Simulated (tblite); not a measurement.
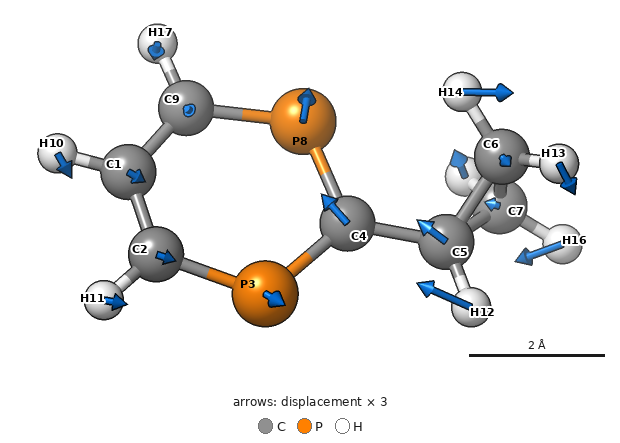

A relaxation of C7H8P2. The starting structure is drawn; blue arrows show the displacements, magnified 3 times. The two geometries are superimposed by the best rigid fit.

A ball-and-stick model, seen at a tilt.

Method: GFN2-xTB geometry optimisation, gas phase (tblite 0.8.0). 

Which element moves most?

Answer. Hydrogen: up to 0.31 Å, against 0.22 Å for phosphorus.

What happened in the run?

Answer. An H atom moves most after the best rigid fit: 0.31 Å. By element the largest moves are H 0.31 Å, P 0.22 Å, C 0.21 Å. Among the contacts that change: C–H 1.128 → 1.081 Å, C–P 1.709 → 1.745 Å, C–H 1.104 → 1.085 Å, C–P 1.748 → 1.731 Å. Among the angles between lasting bonds that change: P–C–P 112.0° → 129.0°, P–C–C 127.5° → 113.9°, C–P–C 116.5° → 103.8°. Over 57 geometry steps the energy falls by 92.5 kJ/mol.
